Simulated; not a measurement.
**Run report: Pt, single-point calculation**

System: Pt (3 atoms in the cell).
Method: DFT, PBE, plane waves, PAW, no spin polarisation.

The structure was made by a generator, so it may or may not be a known phase. Some settings of this run were made unusual or wrong on purpose.

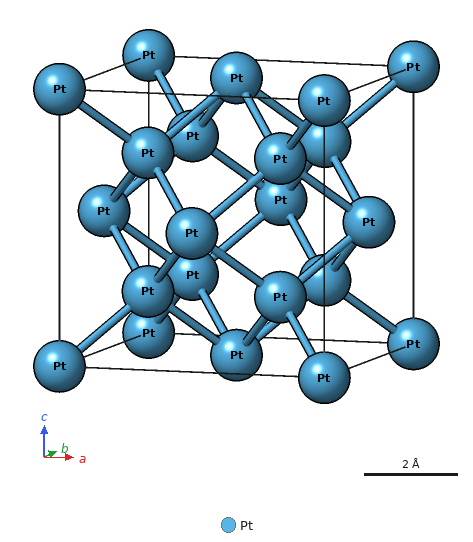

Figure 1. The input geometry (ball-and-stick view of the cell 4 times as large as that of the calculation, set on its symmetry axes, seen slightly off an axis). Near neighbours in the crystal (not all of them lie inside the picture): Pt has 8 Pt at 2.63 Å; Pt has 4 Pt at 2.63 Å.

The input:
```yaml
crystal:
  lattice:
    - [0.0, 3.0354746692, 3.0354746692]
    - [3.0354746692, 0.0, 3.0354746692]
    - [3.0354746692, 3.0354746692, 0.0]
  atoms:
    - { symbol: Pt, position: [0.0, 0.0, 0.0] }
    - { symbol: Pt, position: [0.75, 0.75, 0.75] }
    - { symbol: Pt, position: [0.25, 0.25, 0.25] }
basis:
  ecutwfc: 420
kpoints:
  mp_grid: { grid: [14, 14, 14] }
hamiltonian:
  xc: pbe
scf:
  occupations: { method: fixed }
  max_iter: 75
output:
  forces: true
  eigenvalues: true
  stress: true
```

Machine: 1 thread of Arm Neoverse V2, 24 GiB of memory available, shared host.

Command:
```bash
dft run input.yaml --threads 1 --pin off --max-ram 2560MiB --backend cpu --events-out ev --progress --plain --runs-dir out
```

The program's output:
```
Engine: dft, aarch64-unknown-linux-gnu
Pseudopotentials: kind: paw
Pseudopotential: Pt, paw, valence charge 18, recommended cutoff 420 eV (normal), Pt.paw
Functional definition: PBE
  parameter kappa = 0.804
  parameter beta = 0.06672455060314922
  exchange = pbe_x(kappa = kappa, mu = beta*pi^2/3)
  correlation = pbe_c(beta = beta)
Crystal: 3 atoms, lattice volume = 55.938 Å³
Basis set: ecut = 420 eV, 1067 PW (Γ), exchange–correlation on 60×60×60 points (8 copies of the dense FFT grid, shifted against one another)
Bands: 33, of which v1, the nominal top of the filled ones, is band 27 counted from 1 (26 counted from 0)
Symmetry: 48 space group operations
Space group: Fm-3m (ITA 225), of the structure as read, at distance tolerance 3.8e-5 Å
k-points: 104 of 2744
Non-local potential: Pt, projectors of the file, l = 0: 3, l = 1: 2, l = 2: 2, l = 3: 1
PAW form: soft (Blöchl's): semilocal exchange-correlation on the pseudo side does not see the compensation charge
PAW one-centre angular grid: Pt, 590 points (default); XC on 64 Gauss nodes
Initial density: superposition of atomic densities (neutral atoms: chi_scale 0, normalization atom), corrected by the library's trained network
Initial wavefunctions: pseudopotential atomic-orbital guess
Functional: x = pbe(κ = 0.804, μ = 0.2195149727645171), c = pbe(β = 0.06672455060314922)
SCF iter   1: F=—  HF=-37567.644913 eV  |F-HF|=—  |Δ(HF+E_count)|=         —  Δρ=7.11e-3  dr2=2.24e-2  ethr=1.77e-3  ⟨swp⟩=4.6  Hψ=11449  notcnv=0  defer=391
preconditioner: auto → none  [insulator: Δε(μ)=0.055 eV  Ē_g=8.793 eV  n_scr=14 (ndim 8)  ℏωp=27.2 eV  f_vac=0.039  ε∞_Penn≈10.6]
SCF iter   2: F=—  HF=-37567.655278 eV  |F-HF|=—  |Δ(HF+E_count)|=   1.04e-2  Δρ=9.54e-3  dr2=7.97e-2  ethr=4.14e-5  ⟨swp⟩=2.0  Hψ=6033  notcnv=0  defer=413
SCF iter   3: F=—  HF=-37567.643951 eV  |F-HF|=—  |Δ(HF+E_count)|=   1.13e-2  Δρ=2.35e-3  dr2=1.92e-3  ethr=4.14e-5  ⟨swp⟩=2.1  Hψ=5038  notcnv=0  defer=415
SCF iter   4: F=—  HF=-37567.643917 eV  |F-HF|=—  |Δ(HF+E_count)|=   3.44e-5  Δρ=9.04e-4  dr2=1.36e-4  ethr=3.55e-6  ⟨swp⟩=2.0  Hψ=4942  notcnv=0  defer=415
SCF iter   5: F=—  HF=-37567.643966 eV  |F-HF|=—  |Δ(HF+E_count)|=   4.94e-5  Δρ=1.12e-4  dr2=5.52e-6  ethr=2.51e-7  ⟨swp⟩=2.0  Hψ=4730  notcnv=0  defer=201
SCF iter   6: F=—  HF=-37567.643967 eV  |F-HF|=—  |Δ(HF+E_count)|=   5.61e-7  Δρ=2.70e-5  dr2=1.74e-7  ethr=1.02e-8  ⟨swp⟩=2.0  Hψ=4781  notcnv=0  defer=170
SCF iter   7: F=-37567.643967 eV  HF=-37567.643967 eV  |F-HF|=2.44e-9  |Δ(HF+E_count)|=   4.23e-7  Δρ=4.42e-6  dr2=1.16e-8  ethr=1.85e-10  ⟨swp⟩=10.3  Hψ=14343  notcnv=0
WARN: a fill by count may have filled part of one level: at k-index 1 the highest filled band, 17.577122 eV, and the lowest empty band, 17.577122 eV, stand 0.000e0 eV apart, within the solve's uncertainty, 3.162e-4 eV. If they are one level, whatever splits it, however little, can move the result. A smearing (`scf.occupations.method` with a `width`) well over the split that the run's distortions make, where the deck can take one, can fill the level evenly. On an open shell (a free atom, a radical) an even fill, a smearing's or one that the run's symmetry operations hold, can lie tenths of an eV above a state that splits the level, and an energy difference taken against it is then off by as much. To look for that state on an open shell, re-run with `crystal.symmetry.detect: false`, without `crystal.symmetry.time_reversal: true` (on a non-collinear deck from a starting moment too), where the deck allows it, and compare the energies; that run can end on one of several states, or fail to converge. If the gap is true, a tighter SCF threshold (`scf.convergence.dr2_threshold`, or `saddle.dr2_threshold`, `phonons.dr2_threshold` by `fd` or `hamiltonian.hubbard.lr.dr2_threshold` where that key governs the SCF) lowers that uncertainty; where it stays it is the eigensolver's: a larger `scf.n_extra_bands` or, on support functions, `scf.eigensolver.kind: davidson` lowers it. See `scf.occupations.method`, Limitations, in the input reference
SCF 1 converged in 7 iterations: F = -37567.643967 eV  dr2 = 1.16e-8
  greatest PAW one-centre occupation: 1.000 electrons in one spin orbital (limit 2), on the Pt atom at site 0 (counted from 0), in its partial waves of l = 0
```

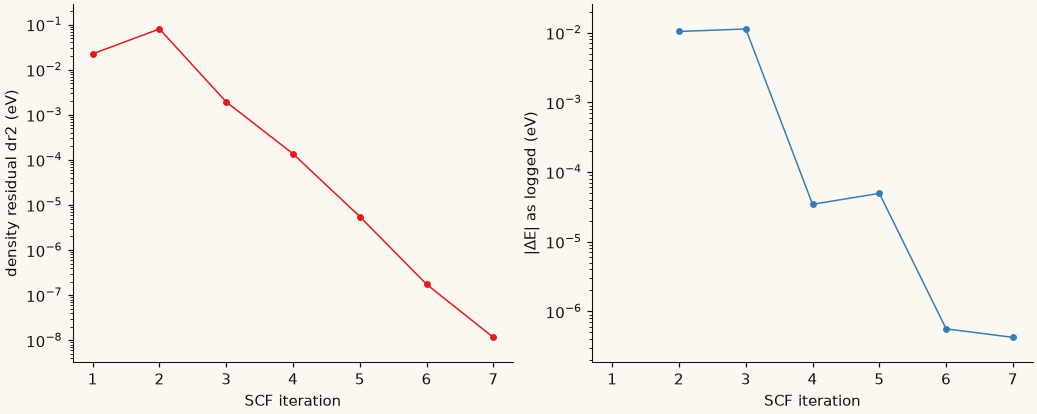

Figure 2. Convergence of the self-consistent field: density residual dr2 and size of the energy change against the SCF iteration. The residual comes down, with one marked jump up, by a factor of about 4, at step 2.

```
SCF converged after 7 iterations
Free energy (F): -37567.643967 eV
Harris-Foulkes:  -37567.643967 eV  (|F-HF|=2.44e-9)
Internal energy: -37567.643967 eV  (E = F + TS)
E sigma→0 (E₀):  -37567.643967 eV
Fermi energy:    18.306635 eV
--- Per-component energies (eV) ---
  E_band       = -671.209846
  E_kinetic    = 1909.588880
  E_local      = -5744.512261  (includes V_loc(G=0)·N_el)
  E_nonlocal   = 600.142307
  E_hartree    = 2167.855240
  E_xc         = -783.102831
  E_vxc        = -905.358071  (∫ρ·V_xc dr)
  E_paw        = -28362.442989  (= ΣΔE_a)
  E_vpaw       = -866.781047  (= ΣTr[D̂ρ^β])
  E_aug_tail   = 0.000585  (compensation charges beyond the density's cutoff)
  E_ewald      = -7355.172900
  E_smearing   = -0.000000  (= −TS)
  E_closure    = -0.000000  (closes the sum)
  Σ components = -37567.643967   (vs F -37567.643967, Δ=0.00e0)
--- Forces (eV/Å), atoms counted from 1 ---
  atom   1  Pt    -0.00000000     0.00000000     0.00000000
  atom   2  Pt     0.00000000    -0.00000000    -0.00000000
  atom   3  Pt    -0.00000000     0.00000000     0.00000000
  max |Σ_I F_I| component: 2.78e-17 eV/Å
--- Stress (GPa, compression-positive) ---
       -0.127418      -0.000000       0.000000
        0.000000      -0.127418       0.000000
        0.000000       0.000000      -0.127418
  P = ⅓ Tr σ = -0.1274 GPa (-1.274 kbar)
--- Band table (eV; the first three rows and the last of 104) ---
  k-point 0: bands = ["-80.7735", "-80.3524", "-80.3468", "-35.0413", "-35.0413", "-35.0413", "-34.6080", "-34.6080", "-34.6080", "-34.4795", "-34.4795", "-34.4795", "9.2280", "12.1932", "12.1932", "13.4831", "13.4831", "13.4831", "13.6681", "13.6681", "13.6681", "16.9877", "16.9877", "17.2427", "17.2427", "17.2427", "17.5085", "17.5085", "24.6521", "25.6303", "26.6458", "26.6458", "26.6458"]
  k-point 1: bands = ["-80.7734", "-80.3524", "-80.3469", "-35.0425", "-35.0425", "-35.0415", "-34.6063", "-34.6063", "-34.6038", "-34.4838", "-34.4801", "-34.4801", "9.3050", "12.2285", "12.2285", "13.2907", "13.4040", "13.4040", "13.7626", "13.7626", "13.8657", "16.9655", "16.9655", "17.1065", "17.1208", "17.1208", "17.5771", "17.5771", "24.3486", "25.5806", "26.4188", "26.4871", "26.4871"]
  k-point 2: bands = ["-80.7731", "-80.3524", "-80.3472", "-35.0457", "-35.0457", "-35.0417", "-34.6014", "-34.6014", "-34.5923", "-34.4956", "-34.4817", "-34.4817", "9.5315", "12.3328", "12.3328", "13.0648", "13.2840", "13.2840", "13.9277", "13.9277", "14.1009", "16.7479", "16.7885", "16.7885", "16.9980", "16.9980", "17.6576", "17.6576", "23.3160", "25.4626", "26.1589", "26.1589", "26.8203"]
  k-point 103: bands = ["-80.7708", "-80.3513", "-80.3506", "-35.0921", "-35.0528", "-35.0302", "-34.6200", "-34.5246", "-34.5227", "-34.5194", "-34.5154", "-34.5123", "11.9365", "12.0703", "12.3170", "12.9347", "13.0814", "14.1371", "14.5356", "14.5934", "14.6520", "15.1978", "15.9887", "16.1138", "17.0767", "17.3307", "18.3066", "18.3428", "19.0012", "19.0240", "19.2089", "27.3690", "28.8569"]
```

Outcome:

- outcome: converged
- space group (tolerance 0.01 Å): Fm-3m (225)
- electrons treated: 54
- free energy: −37567.6440 eV
- Fermi energy: 18.307 eV
- gap on the k-point mesh: none (metallic)
- pressure: −0.13 GPa
- largest force (length of the vector): under 0.001 eV/Å
- wall time: 7.9 s
- peak memory: 0.38 GiB

A setting was made wrong on purpose: fixed occupations whatever the gap (`scf.occupations`). Fixed occupations are valid only where a gap stays open. The run converged all the same; its numbers are those of the faulty input and shouldn't be used. Notes on the run: filled and empty bands overlap.
